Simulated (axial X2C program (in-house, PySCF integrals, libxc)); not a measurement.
NbNa⁻: relativistic diatomic calculation

NbNa⁻, single determinant with Ω = 1/2 (not the lowest found). The distance is the PBE0 minimum at charge −1. Computed at this level: expectation values, HF and Kohn-Sham, two-component X2C with atomic mean-field Coulomb and Gaunt terms, Nb dyall-acv3z, Na dyall-av3z (cores contracted) (axial X2C program (in-house, PySCF integrals, libxc)).

**Input file**
```
{"zs": [41, 11], "q": -1, "bas": ["dyall-acv3z", "dyall-av3z"], "r0": 3.02, "levels": ["PBE0", "HF", "PBE50", "BP86", "BHandHLYP"], "nst": 3}
```

The line is the task of a batch: nuclear charges, charge, bases, the levels to run, a first guess of the distance and further settings. This report covers the levels named above. The log is that of the reference distance, started from orbitals converged before.

Launched within a batch (the task file carries these settings):
```bash
python <driver script> task.json out
```

**Output**
```
two-component X2C + atomic mean field  PBE0
basis functions 239  fitting functions 1130  grid points 5089
iter        total energy     max residual
   1      -3980.013021417     7.41e-05
   2      -3980.013021503     3.95e-05
   3      -3980.013021526     1.04e-05
   4      -3980.013021533     9.96e-06
converged
one-electron -5642.95411849  Coulomb 1728.92669146  exact exchange -32.96011659  xc functional -101.07072247  nuclear repulsion 69.80372101  atomic mean-field constant -1.75847644
```

**Expectation values by level of theory**

```tsv
quantity	PBE0	HF	PBE50	BP86	BHandHLYP
effective field for an electron dipole moment (GV/cm)	−1.50	−3.89	−1.79	−1.18	−1.42
field gradient at the first nucleus (a.u.)	−2.00	−1.12	−1.97	−2.00	−1.80
field gradient at the second nucleus (a.u.)	−0.0723	−0.0801	−0.0703	−0.0708	−0.0842
A∥/gI, first nucleus (MHz)	282	−53.3	277	280	−61.3
A∥/gI, second nucleus (MHz)	135	274	110	207	212
```

Each column comes from one determinant, in a basis with contracted cores. The levels disagree widely: the effective field runs from −3.89 to −1.18 GV/cm, A∥/gI at the first nucleus runs from −61.3 to 282 MHz and A∥/gI at the second nucleus runs from 110 to 274 MHz. They may not all have settled in the same state, and these values aren't reliable properties of the molecule.

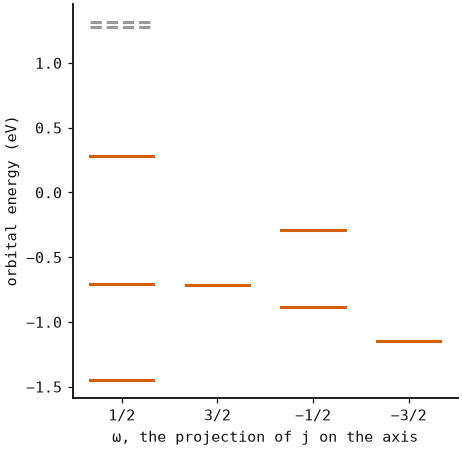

Figure 1. Orbital energies (PBE0) near the frontier at 3.42 Å, filled (solid) and empty (dashed). The highest filled spinor (1/2; 39 % Na s, 27 % Nb p) lies at 0.28 eV, the lowest empty one (1/2; 70 % Na p, 21 % Na s) at 1.28 eV. A filled level above zero is held only by the finite basis .

**Results in brief**

- outcome: converged; the levels of theory disagree widely; a filled level lies above zero
- hardware: 1 thread of Intel Xeon (Sapphire Rapids), 64 GiB of memory available, shared host
- wall time: 13 s
- peak memory: 0.5 GiB

**Remarks**

The highest filled level (PBE0, up to 0.28 eV) lies above zero. That is common for anions, where the functional's self-interaction leaves the outer electrons unbound; only the finite basis holds them, so such levels depend on it.
